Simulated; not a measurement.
# 71SiO₂–29Al₂O₃ (mol %) glass: a cell of the computed structure

A 71SiO₂–29Al₂O₃ (mol %) glass at 2.53 g/cm³. The cell comes from a melt at 5000 K, run with the pair potential of Pedone and co-workers (2006) and cooled to 300 K at 50 K/ps. After that cell and atoms were relaxed with PBE, which took the density from 2.48 to 2.53 g/cm³. The frame is the periodic cell; solids at its faces reach over the edge.

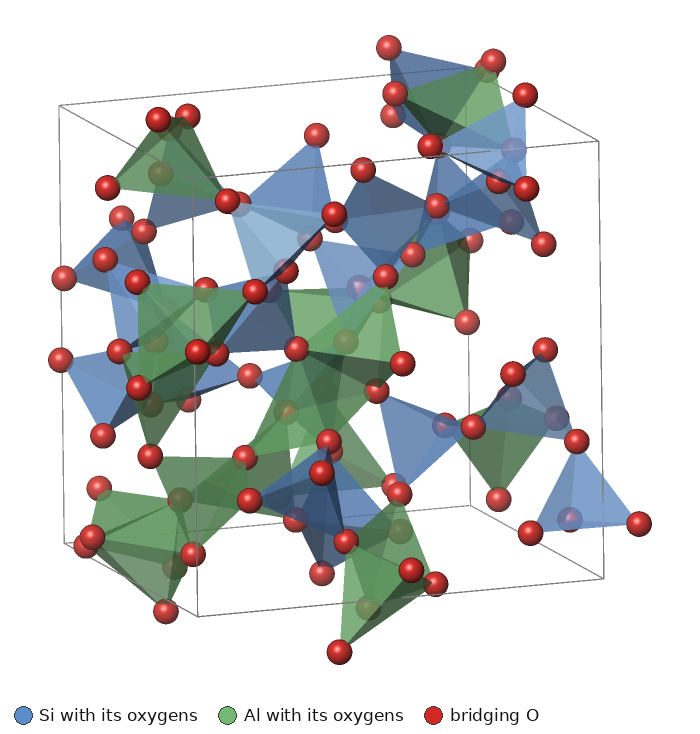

Each solid has a Si or Al atom inside and that atom's oxygens at its corners. All 64 oxygens bridge: they belong to two or more such atoms. Of the 97 pairs of neighbouring polyhedra, 90 share a corner and 7 an edge.

Cost of the run (cell relaxation, PBE, Al4Si5O16, 100 atoms, k-mesh 1×1×1, cutoff 420 eV): 3.8 min of wall time on 4 threads of Arm Neoverse V1, shared host.
